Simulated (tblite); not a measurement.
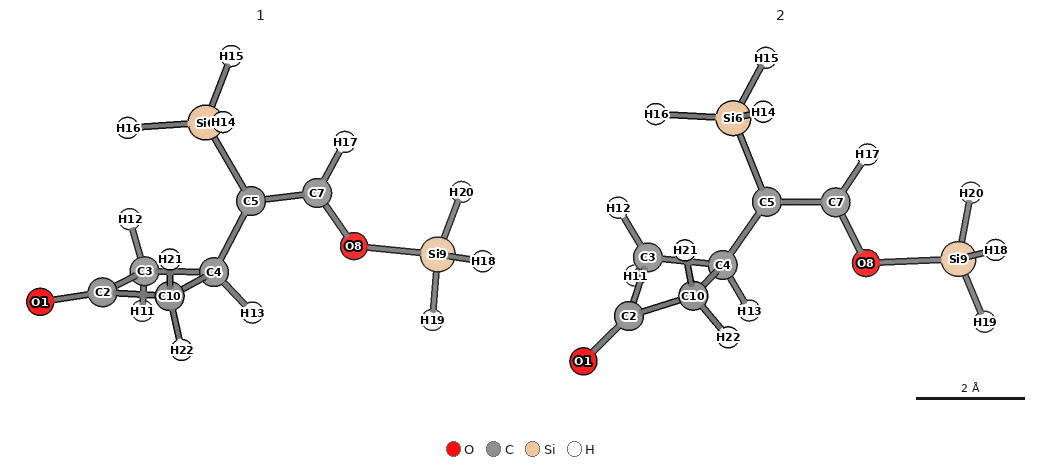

Two geometries of C6H12O2Si2, drawn at one scale. One is the start of a relaxation, the other its converged end. A ball-and-stick model, seen at a tilt.

Theory: tblite 0.8.0, GFN2-xTB geometry optimisation, gas phase. 

Which geometry has the lower energy?

Structure 1 is the relaxed one. The atom that moves furthest after the best rigid fit is O1 (1.20 Å). Largest moves by element: O 1.20 Å, H 1.08 Å, C 0.46 Å, Si 0.23 Å. Among the contacts that change: O8–Si9 1.745 → 1.627 Å, C3–C4 1.471 → 1.549 Å, C7–O8 1.397 → 1.348 Å, C4–C5 1.456 → 1.498 Å. Among the angles between lasting bonds that change: C7–O8–Si9 115.4° → 132.8°, O8–Si9–H19 111.7° → 99.2°, C4–C10–H21 108.6° → 115.8°. Among other motions, torsion angles change about C4–C10 by about 30°, C2–C10 by about 30°, C3–C4 by about 25°. After 135 geometry steps the energy has fallen by 92.2 kJ/mol. Cost: 1.5 s on 1 thread of Arm Neoverse V1, on a shared host.
